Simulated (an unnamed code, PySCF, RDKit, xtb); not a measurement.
# C2H7LiO2Si: from the formula to a structure, part 2 of 3

Only the formula C2H7LiO2Si is given. Aim: find the structure of lowest free energy at 298.15 K, then its properties.

xtb, the unnamed code and PySCF; isolated molecules. The steps go on from the part before.

## (6) After refinement

| label | spin | r2SCAN-D4/def2-SVP (kcal/mol) | BLYP-D3(BJ)/def2-SVP, relaxed (kcal/mol) | time |
| --- | --- | --- | --- | --- |
| c552b | singlet | 0.0 | 0.0 | 90 s |
| c552a | singlet | 7.2 | 7.6 | 67 s |
| c466b | singlet | 18.9 | 17.3 | 2.1 min |
| c466a | singlet | 19.5 | 17.7 | 1.7 min |

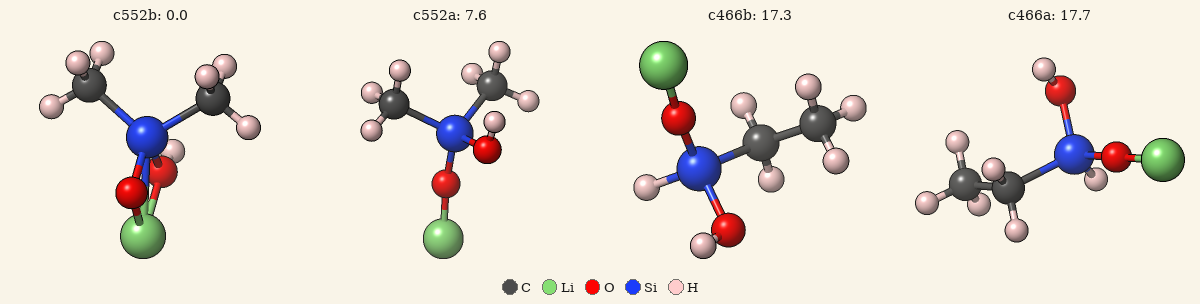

The relaxed structures, with energies at BLYP-D3(BJ)/def2-SVP in kcal/mol.

## (7) Are they minima? Harmonic frequencies

The lowest few in one piece go on as finalists (c466a drops out). Harmonic vibrations at BLYP-D3(BJ)/def2-SVP test each finalist and give the zero-point energy and the thermal terms. The first, c552b:

Contents of input.yaml:

```yaml
crystal:
  periodic: [false, false, false]
  atoms:
    - {symbol: C, position_ang: [0.161060, 0.166036, -0.692906]}
    - {symbol: C, position_ang: [-0.463472, 2.041337, 1.685242]}
    - {symbol: Li, position_ang: [-3.543612, 1.165223, -0.442781]}
    - {symbol: O, position_ang: [-2.555583, 0.165001, 0.604746]}
    - {symbol: O, position_ang: [-2.001016, 2.179477, -0.837548]}
    - {symbol: Si, position_ang: [-1.219979, 1.017341, 0.283536]}
    - {symbol: H, position_ang: [0.933612, 0.884631, -1.040443]}
    - {symbol: H, position_ang: [-0.248536, -0.362280, -1.577492]}
    - {symbol: H, position_ang: [0.671814, -0.587449, -0.057538]}
    - {symbol: H, position_ang: [0.020203, 1.374784, 2.429628]}
    - {symbol: H, position_ang: [0.312774, 2.746153, 1.318184]}
    - {symbol: H, position_ang: [-1.244162, 2.624945, 2.213769]}
    - {symbol: H, position_ang: [-1.499238, 2.894240, -1.265504]}
basis:
  gaussian:
    orbitals: def2-SVP
hamiltonian:
  xc: {name: BLYP}
  dispersion: d3bj
scf:
  lower_state_search: off
phonons: {}
```

Launch:

```sh
dft run input.yaml --threads 2 --pin off --max-ram 4350MiB --events-out events.jsonl --progress --plain --runs-dir runs
```

The log of the run, shortened:

```text
Warning: RAYON_NUM_THREADS=2 ignored (pool sized by the plan → 2); use --threads N
Functional definition: BLYP
  name "BLYP"
[...]
1340 factors; their error is unknown
[...]
mean field -14359.34730455 eV, -527.6962803272 hartree, gradient 3.2e-6 eV, S^2 0.000000; 0 other end points of the search recorded, 0 dependent functions left out
[...]
reference -14359.34775021 eV, -527.6962967046 hartree; 26, 26 occupied and 92, 92 virtual orbitals, 1340 factors
[...]
Atom 12 at    -1.499238     2.894240    -1.265504 Å, force     0.001103    -0.000941     0.000770 eV/Å
Dipole moment:    -0.316423     0.594962    -0.550823 e Å
Vibrations: 98.87 126.91 145.94 166.31 198.20 216.03 227.42 329.72 423.79 438.55 598.35 646.93 649.43 694.69 703.59 764.53 778.28 815.41 828.47 1013.92 1227.54 1230.69 1387.12 1392.98 1398.12 1402.98 2943.79 2946.98 3021.30 3024.69 3038.84 3039.28 3733.72 cm⁻¹, zero-point energy 2.458195 eV
Checks for a lower state left out: stability, starts, cluster_reference, orbital_swaps, neighbouring_geometries, increment
```

Run time: 6.7 min. Hardware: 2 threads of AMD EPYC (Zen 3), shared host.

## (8) Thermal terms of the finalists

At 298.15 K and 1 atm, ideal gas, rigid rotor and harmonic oscillator:

| label | SMILES | spin | point group | lowest mode (cm⁻¹) | zero-point (kcal/mol) | G − E (kcal/mol) |
| --- | --- | --- | --- | --- | --- | --- |
| c552b | [CH3][Si]1([CH3])[O][Li][OH]1 ‡ | singlet | Cs | 99 | 56.7 | 36.1 |
| c552a | [Li][O][Si](C)(C)O | singlet | Cs | 71 | 56.3 | 34.7 |
| c466b | [Li][O][Si@H](O)CC | singlet | C1 | 54 | 57.0 | 35.4 |

Chiral structures get −RT ln 2 for their mirror image.

‡ marks the bonded skeleton alone, with all bonds drawn single: no Lewis structure was assigned that passes a check against the bond lengths.

## (9) Energies at the top level

Each finalist gets a single point at CCSD(T)/def2-SVP + MP2/def2-TZVPP - MP2/def2-SVP.

c552b, CCSD(T)/def2-SVP:

Contents of input.yaml:

```yaml
basis:
  gaussian:
    orbitals: def2-SVP
crystal:
  periodic: [false, false, false]
  atoms:
    - symbol: C
      position_ang: [0.161060, 0.166036, -0.692906]
    - symbol: C
      position_ang: [-0.463472, 2.041337, 1.685242]
    - symbol: Li
      position_ang: [-3.543612, 1.165223, -0.442781]
    - symbol: O
      position_ang: [-2.555583, 0.165001, 0.604746]
    - symbol: O
      position_ang: [-2.001016, 2.179477, -0.837548]
    - symbol: Si
      position_ang: [-1.219979, 1.017341, 0.283536]
    - symbol: H
      position_ang: [0.933612, 0.884631, -1.040443]
    - symbol: H
      position_ang: [-0.248536, -0.362280, -1.577492]
    - symbol: H
      position_ang: [0.671814, -0.587449, -0.057538]
    - symbol: H
      position_ang: [0.020203, 1.374784, 2.429628]
    - symbol: H
      position_ang: [0.312774, 2.746153, 1.318184]
    - symbol: H
      position_ang: [-1.244162, 2.624945, 2.213769]
    - symbol: H
      position_ang: [-1.499238, 2.894240, -1.265504]
correlation:
  method: ccsd_t
  frozen_orbitals: {Si: 5, H: 0, O: 1, Li: 0, C: 1}
```

Launch:

```sh
dft run input.yaml --threads 2 --pin off --max-ram 4350MiB --events-out events.jsonl --progress --plain --runs-dir runs
```

The log of the run, shortened:

```text
Warning: RAYON_NUM_THREADS=2 ignored (pool sized by the plan → 2); use --threads N
Functional definition: HF
  name "HF"
[...]
1210 factors; integrals over basis functions are off by at most 9.4e-4 eV
[...]
mean field -14308.19568209 eV, -525.8164928735 hartree, gradient 1.2e-6 eV, S^2 0.000000; 0 other end points of the search recorded, 0 dependent functions left out
9 core orbitals not correlated: weight in the atoms' cores, before any rotation towards them, 1.000 or more for the frozen orbitals, at most 0.000 for the correlated occupied ones
reference -14308.19568209 eV, -525.8164928735 hartree; 17, 17 occupied and 92, 92 virtual orbitals, 1210 factors
second order -21.06241932 eV of doubles, -0.00000000 eV of singles
cycle   1  -21.61197672 eV  change   -5.5e-1 eV  update   1.1e-1
[...]
cycle   9  -22.27042267 eV  change   -2.3e-6 eV  update   2.5e-5
perturbative correction -0.56769503 eV, -0.0208624077 hartree
Total energy: -14331.03379980 eV, -526.6557782189 hartree
```

It took 47 s on 2 threads of AMD EPYC (Zen 3), shared host; peak memory 0.69 GiB.

## (10) c552b at MP2/def2-TZVPP

Contents of input.yaml:

```yaml
crystal:
  periodic: [false, false, false]
  atoms:
    - {symbol: C, position_ang: [0.161060, 0.166036, -0.692906]}
    - {symbol: C, position_ang: [-0.463472, 2.041337, 1.685242]}
    - {symbol: Li, position_ang: [-3.543612, 1.165223, -0.442781]}
    - {symbol: O, position_ang: [-2.555583, 0.165001, 0.604746]}
    - {symbol: O, position_ang: [-2.001016, 2.179477, -0.837548]}
    - {symbol: Si, position_ang: [-1.219979, 1.017341, 0.283536]}
    - {symbol: H, position_ang: [0.933612, 0.884631, -1.040443]}
    - {symbol: H, position_ang: [-0.248536, -0.362280, -1.577492]}
    - {symbol: H, position_ang: [0.671814, -0.587449, -0.057538]}
    - {symbol: H, position_ang: [0.020203, 1.374784, 2.429628]}
    - {symbol: H, position_ang: [0.312774, 2.746153, 1.318184]}
    - {symbol: H, position_ang: [-1.244162, 2.624945, 2.213769]}
    - {symbol: H, position_ang: [-1.499238, 2.894240, -1.265504]}
basis:
  gaussian:
    orbitals: def2-TZVPP
correlation:
  method: mp2
  frozen_orbitals: {Si: 5, H: 0, O: 1, Li: 0, C: 1}
```

Launch:

```sh
dft run input.yaml --threads 2 --pin off --max-ram 4350MiB --events-out events.jsonl --progress --plain --runs-dir runs
```

The log of the run, shortened:

```text
Warning: RAYON_NUM_THREADS=2 ignored (pool sized by the plan → 2); use --threads N
[... 2 set-up lines as earlier in the session ...]
[...]
1694 factors; integrals over basis functions are off by at most 1.0e-3 eV
[...]
mean field -14318.87881511 eV, -526.2090907707 hartree, gradient 2.5e-6 eV, S^2 0.000000; 0 other end points of the search recorded, 0 dependent functions left out
9 core orbitals not correlated: weight in the atoms' cores, before any rotation towards them, 1.000 or more for the frozen orbitals, at most 0.000 for the correlated occupied ones
reference -14318.87881511 eV, -526.2090907707 hartree; 17, 17 occupied and 257, 257 virtual orbitals, 1694 factors
second order -27.40456889 eV of doubles, -0.00000000 eV of singles
Total energy: -14346.28338401 eV, -527.2161901021 hartree
```

Wall time 27 s (2 threads of AMD EPYC (Zen 3), shared host); peak memory 0.78 GiB.

## (11) c552a at CCSD(T)/def2-SVP

Contents of input.yaml:

```yaml
crystal:
  periodic: [false, false, false]
  atoms:
    - symbol: C
      position_ang: [0.324162, 0.449326, -1.244611]
    - symbol: C
      position_ang: [-0.889320, 0.188932, 1.582033]
    - symbol: Li
      position_ang: [0.358159, 4.312736, 0.809073]
    - symbol: O
      position_ang: [0.238746, 2.716832, 0.613046]
    - symbol: O
      position_ang: [1.965583, 0.725914, 1.171566]
    - symbol: Si
      position_ang: [0.421352, 1.095937, 0.542458]
    - symbol: H
      position_ang: [1.092263, 0.937109, -1.880231]
    - symbol: H
      position_ang: [-0.669537, 0.663230, -1.691749]
    - symbol: H
      position_ang: [0.484639, -0.648652, -1.304452]
    - symbol: H
      position_ang: [-0.748944, -0.913342, 1.568008]
    - symbol: H
      position_ang: [-0.848227, 0.520219, 2.640566]
    - symbol: H
      position_ang: [-1.912055, 0.396888, 1.202692]
    - symbol: H
      position_ang: [2.169974, -0.226647, 1.174045]
basis:
  gaussian: {orbitals: def2-SVP}
correlation: {method: ccsd_t, frozen_orbitals: {Si: 5, H: 0, O: 1, Li: 0, C: 1}}
```

Launch:

```sh
dft run input.yaml --threads 2 --pin off --max-ram 4350MiB --events-out events.jsonl --progress --plain --runs-dir runs
```

The log of the run, shortened:

```text
Warning: RAYON_NUM_THREADS=2 ignored (pool sized by the plan → 2); use --threads N
[... 2 set-up lines as earlier in the session ...]
[...]
1210 factors; integrals over basis functions are off by at most 1.2e-3 eV
[...]
mean field -14307.99916388 eV, -525.8092709624 hartree, gradient 1.7e-6 eV, S^2 0.000000; 0 other end points of the search recorded, 0 dependent functions left out
9 core orbitals not correlated: weight in the atoms' cores, before any rotation towards them, 1.000 or more for the frozen orbitals, at most 0.000 for the correlated occupied ones
reference -14307.99916388 eV, -525.8092709624 hartree; 17, 17 occupied and 92, 92 virtual orbitals, 1210 factors
second order -20.97327672 eV of doubles, -0.00000000 eV of singles
cycle   1  -21.54676331 eV  change   -5.7e-1 eV  update   1.1e-1
[...]
cycle   9  -22.19348621 eV  change    1.8e-6 eV  update   2.4e-5
perturbative correction -0.55416256 eV, -0.0203650984 hartree
Total energy: -14330.74681265 eV, -526.6452316358 hartree
```

Run time: 47 s. Hardware: 2 threads of AMD EPYC (Zen 3), shared host; peak memory 0.68 GiB.

## (12) Free energies and the winner

Energies in kcal/mol from c552b; G adds the thermal terms to the CCSD(T)/def2-SVP + MP2/def2-TZVPP - MP2/def2-SVP energy. The columns left of the relaxed level are at the tight-binding geometries.

| label | SMILES | spin | GFN2-xTB | HF/STO-3G | r2SCAN-D4/def2-SVP | BLYP-D3(BJ)/def2-SVP | HF/def2-SVP | MP2/def2-SVP | CCSD(T)/def2-SVP + MP2/def2-TZVPP - MP2/def2-SVP | G | share at equilibrium | T1 |
| --- | --- | --- | --- | --- | --- | --- | --- | --- | --- | --- | --- | --- |
| c552b | [CH3][Si]1([CH3])[O][Li][OH]1 ‡ | singlet | 0.0 | 0.0 | 0.0 | 0.0 | 0.0 | 0.0 | 0.0 | 0.0 | 99.9 % | 0.012 |
| c552a | [Li][O][Si](C)(C)O | singlet | 3.5 | 13.5 | 7.2 | 7.6 | 4.5 | 6.6 | 5.4 | 3.9 | 0.1 % | 0.012 |
| c466b | [Li][O][Si@H](O)CC | singlet | -2.5 | 28.6 | 18.9 | 17.3 | 14.8 | 16.1 | 17.8 | 17.0 | < 0.1 % | 0.012 |

‡ marks the bonded skeleton alone, with all bonds drawn single: no Lewis structure was assigned that passes a check against the bond lengths.

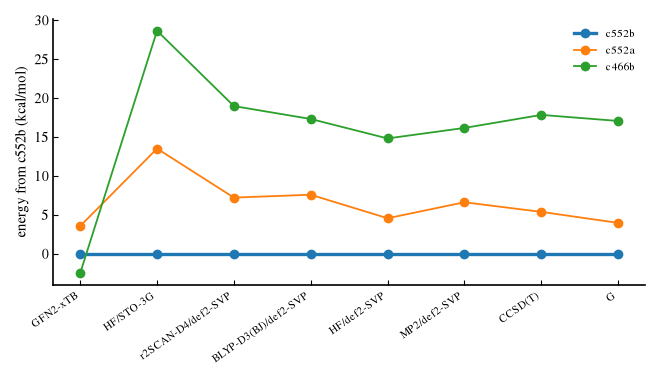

The finalists at each level, measured from c552b.

Lowest found: c552b, `[CH3][Si]1([CH3])[O][Li][OH]1` ‡, a singlet of point group Cs. Bond lengths: Li3–O4 1.753 Å, Li3–O5 1.888 Å, C1–Si6 1.894 Å, C2–Si6 1.894 Å, O4–Si6 1.617 Å, O5–Si6 1.794 Å, C1–H7 1.111 Å, C1–H8 1.109 Å, C1–H9 1.110 Å, C2–H10 1.110 Å, C2–H11 1.111 Å, C2–H12 1.109 Å, O5–H13 0.973 Å. Some angles: Li3–O4–Si6 92.6°, O4–Li3–O5 88.3°, Li3–O5–Si6 82.9°, C1–Si6–C2 109.5°, C1–Si6–O4 117.9°, C1–Si6–O5 106.7°.

```xyz
13

C     0.1611    0.1660   -0.6929
C    -0.4635    2.0413    1.6852
Li   -3.5436    1.1652   -0.4428
O    -2.5556    0.1650    0.6047
O    -2.0010    2.1795   -0.8375
Si   -1.2200    1.0173    0.2835
H     0.9336    0.8846   -1.0404
H    -0.2485   -0.3623   -1.5775
H     0.6718   -0.5874   -0.0575
H     0.0202    1.3748    2.4296
H     0.3128    2.7462    1.3182
H    -1.2442    2.6249    2.2138
H    -1.4992    2.8942   -1.2655
```

‡ marks the bonded skeleton alone, with all bonds drawn single: no Lewis structure was assigned that passes a check against the bond lengths.

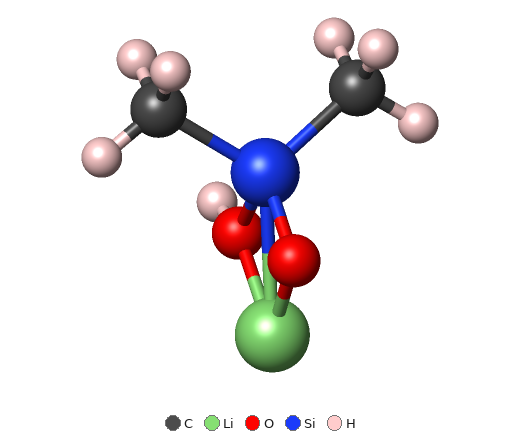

The lowest structure found, seen from a chosen angle (carbon dark grey, lithium green, oxygen red, silicon blue, hydrogen pink).

## (13) Density, orbitals and dipole (PBE0/def2-SVPD)

Contents of input.yaml:

```yaml
crystal:
  periodic: [false, false, false]
  atoms:
    - {symbol: C, position_ang: [0.161060, 0.166036, -0.692906]}
    - {symbol: C, position_ang: [-0.463472, 2.041337, 1.685242]}
    - {symbol: Li, position_ang: [-3.543612, 1.165223, -0.442781]}
    - {symbol: O, position_ang: [-2.555583, 0.165001, 0.604746]}
    - {symbol: O, position_ang: [-2.001016, 2.179477, -0.837548]}
    - {symbol: Si, position_ang: [-1.219979, 1.017341, 0.283536]}
    - {symbol: H, position_ang: [0.933612, 0.884631, -1.040443]}
    - {symbol: H, position_ang: [-0.248536, -0.362280, -1.577492]}
    - {symbol: H, position_ang: [0.671814, -0.587449, -0.057538]}
    - {symbol: H, position_ang: [0.020203, 1.374784, 2.429628]}
    - {symbol: H, position_ang: [0.312774, 2.746153, 1.318184]}
    - {symbol: H, position_ang: [-1.244162, 2.624945, 2.213769]}
    - {symbol: H, position_ang: [-1.499238, 2.894240, -1.265504]}
basis:
  gaussian: {orbitals: def2-SVPD}
magnetization: {spin_polarized: false, initial_magnetization: 0}
hamiltonian: {xc: {name: PBE0}}
output: {forces: true, orbitals: {seedname: orbitals}}
```

Launch:

```sh
dft run input.yaml --threads 2 --pin off --max-ram 4350MiB --events-out events.jsonl --progress --plain --runs-dir runs
```

The log of the run, shortened:

```text
Warning: RAYON_NUM_THREADS=2 ignored (pool sized by the plan → 2); use --threads N
Functional definition: PBE0
  name "PBE0"
[...]
1550 factors; their error is unknown
[...]
mean field -14351.64885662 eV, -527.4133675839 hartree, gradient 4.9e-5 eV, S^2 0.000000; 0 other end points of the search recorded, 0 dependent functions left out
[...]
reference -14351.64890222 eV, -527.4133692596 hartree; 26, 26 occupied and 152, 152 virtual orbitals, 1550 factors
[...]
Atom 8 at     0.671814    -0.587449    -0.057538 Å, force    -0.150364     0.200605    -0.166733 eV/Å
Atom 9 at     0.020203     1.374784     2.429628 Å, force    -0.141712     0.171931    -0.203533 eV/Å
Atom 10 at     0.312774     2.746153     1.318184 Å, force    -0.219089    -0.202821     0.080979 eV/Å
Atom 11 at    -1.244162     2.624945     2.213769 Å, force     0.205061    -0.162030    -0.145696 eV/Å
Atom 12 at    -1.499238     2.894240    -1.265504 Å, force    -0.402155    -0.581627     0.349473 eV/Å
Dipole moment:    -0.313754     0.625153    -0.573880 e Å
```

Wall time 21 s (2 threads of AMD EPYC (Zen 3), shared host); peak memory 0.5 GiB.

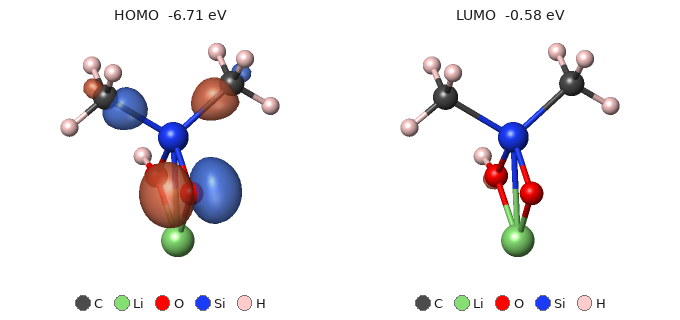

Frontier orbitals of this run, surfaces at ±0.2 Å^-3/2.

(Continued in part 3 of 3.)
